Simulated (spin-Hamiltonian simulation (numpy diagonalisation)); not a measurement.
# Zeeman diagram of a boron centre

Levels of a spin Hamiltonian for a spin-1/2 centre with a boron nucleus with the field along x. Spin S = 1/2; g = 2.0218; A⊥(¹¹B) = 99.0 MHz and A∥(¹¹B) = 151 MHz.

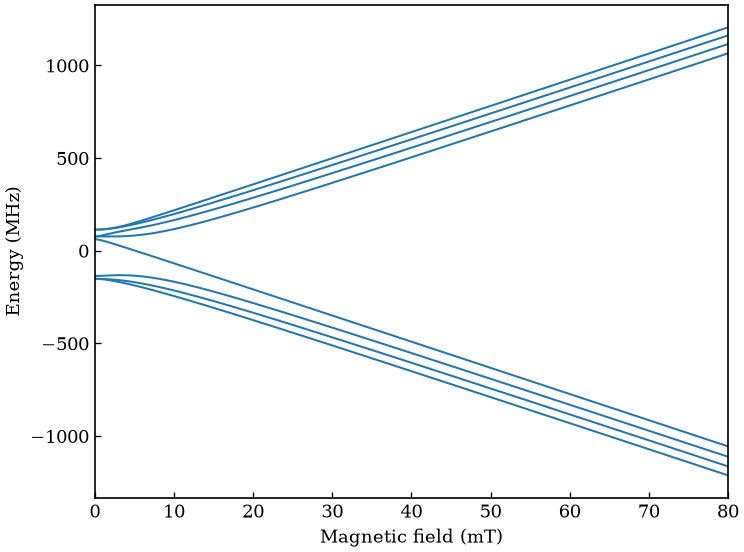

The diagram has 8 levels: 2S + 1 = 2 for the electron spin times 2I + 1 = 4 for the ¹¹B nucleus. At zero field they fall into five groups between 0 and 265 MHz above the lowest. The splitting comes from the hyperfine coupling alone. Towards strong fields the slopes approach ±g μ_B/2h = ±14.1 GHz/T.

Unless a measurement is named, the values are calculated.
